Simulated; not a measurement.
**ClH3Si···NH3: density, localisation and related maps**

Input file:

```
crystal:
  periodic: [false, false, false]
  atoms:
    - { symbol: Si, position_ang: [-0.045193, -0.191221, -0.044109] }
    - { symbol: H, position_ang: [-0.039599, -0.232664, 1.425303] }
    - { symbol: Cl, position_ang: [1.881368, -0.389838, -0.791432] }
    - { symbol: H, position_ang: [-0.681396, 1.049478, -0.556838] }
    - { symbol: H, position_ang: [-0.792885, -1.372573, -0.561944] }
    - { symbol: "N", position_ang: [1.275655, 2.144926, 1.370496] }
    - { symbol: H, position_ang: [2.055431, 1.621022, 0.982851] }
    - { symbol: H, position_ang: [0.792136, 2.59815, 0.600615] }
    - { symbol: H, position_ang: [0.627681, 1.468521, 1.807257] }
basis:
  gaussian: { orbitals: def2-SVP }
hamiltonian:
  xc: pbe0
relax:
  f_tol: 0.03
  max_steps: 50
output:
  orbitals: {}
```

Command:

```sh
dft run input.yaml --threads 1 --pin off --max-ram 2048MiB --backend cpu --events-out ev --progress --plain --runs-dir out
```

The fields are those of the run's last geometry, not of the input's.

Method: RKS PBE0/def2-SVP.

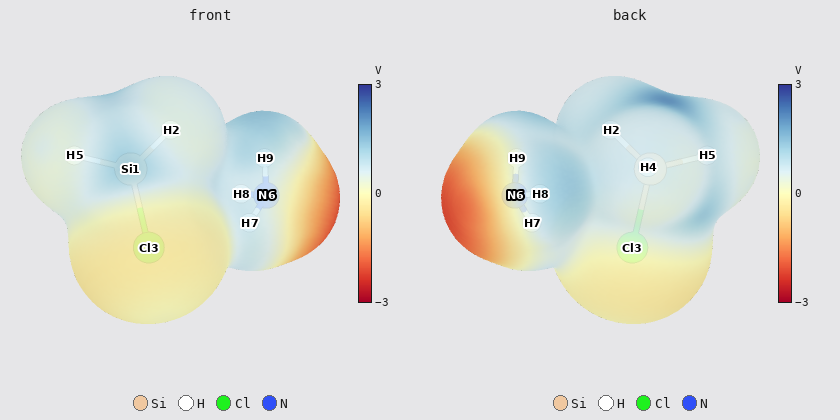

Figure 1. The molecular electrostatic potential painted on the density surface at 0.002 e/bohr³, seen from the front and from behind; red is negative and blue positive.

> Where is the surface potential most negative and most positive?

The most negative region (about −2.1 V) lies over N6, the most positive (about +1.9 V) over Si1. N6 is a likely acceptor of a hydrogen bond.

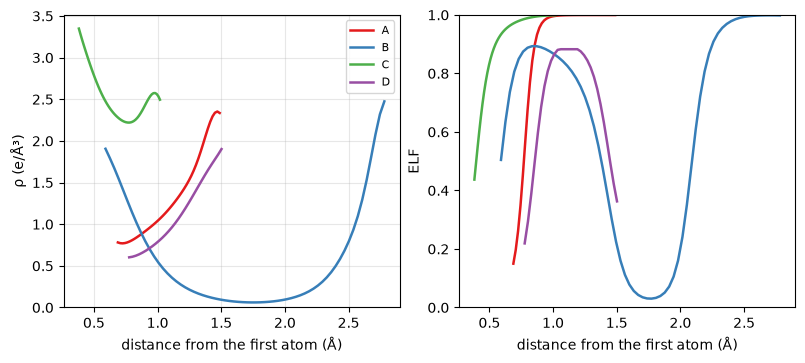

Figure 2. Electron density and ELF along straight lines between neighbouring atoms. The curves leave out the atomic cores.

> Which curve belongs to which contact (Cl–H, N–H, Si–Cl and Si–H)? The first atom named is at distance zero.

Curve A: Si–H (1.49 Å): ρ is about 0.77 e/Å³ halfway; the ELF climbs to about 1 towards the hydrogen, as it does in any bond to H. Curve B: Cl3···H7 (2.78 Å): the density falls to about 0.06 e/Å³ on the way; the ELF dips to about 0.05 between them; a weak contact between the two molecules. Curve C: N–H (1.02 Å): ρ is about 2.8 e/Å³ halfway; the ELF climbs to about 1 towards the hydrogen (an ordinary covalent bond to hydrogen). Curve D: Si–Cl (2.07 Å): the density is about 0.84 e/Å³ at the midpoint; the ELF peaks at about 0.90 between the atoms; a polar covalent bond.

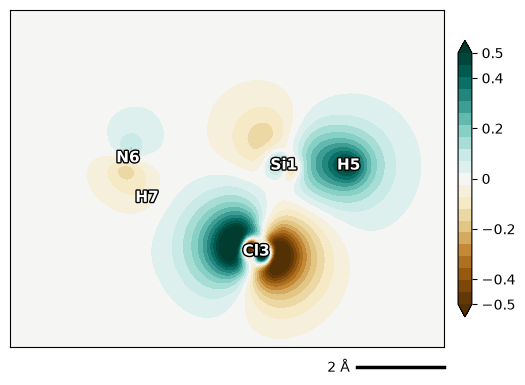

Figure 3. The HOMO−1 on the plane of atoms Cl3, Si1 and H5 (values in Å⁻³ᐟ²; the overall sign is arbitrary).

> Where does this orbital lie, and at what energy?

It lies mainly on Cl3 (about 65 %), Si1 (about 15 %) and H5 (about 15 %). Its energy is −9.09 eV.

The PBE0/def2-SVP relaxation behind this (9 atoms in its input) took 27 s (wall time) on one thread of Arm Neoverse V1, with a peak memory of 0.15 GiB. The host was shared, so the time is rough. The program was a development build.
